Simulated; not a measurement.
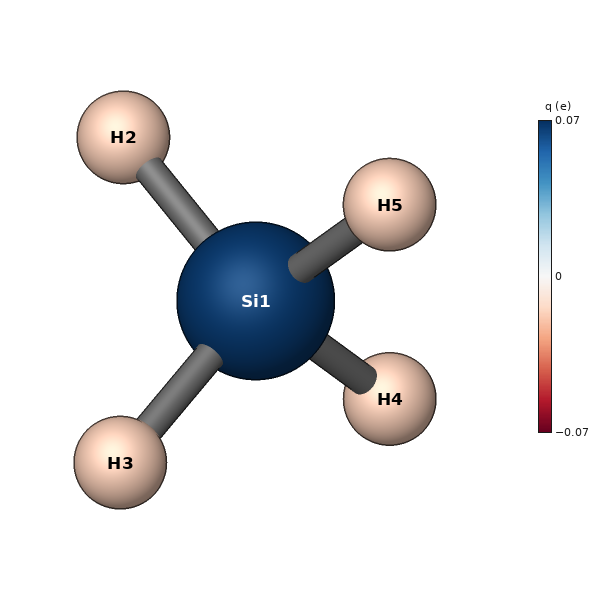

Atoms are coloured by their Mulliken charges. The geometry was computed by an optimisation with PBE0-D4/def2-TZVP. Level of theory: RKS PBE0-D4/def2-TZVP.

Give the Mulliken charges atom by atom.

| atom | value (e) |
| --- | --- |
| Si1 | 0.07 |
| H2 | −0.02 |
| H3 | −0.02 |
| H4 | −0.02 |
| H5 | −0.02 |

Mulliken values depend strongly on the basis set and can even reverse the polarity of a bond.

Timing: the PBE0-D4/def2-TZVP vibrational analysis behind this (5 atoms in its input) took 2.7 s on 4 threads of Arm Neoverse V2. The host was shared, and the program was a development build.
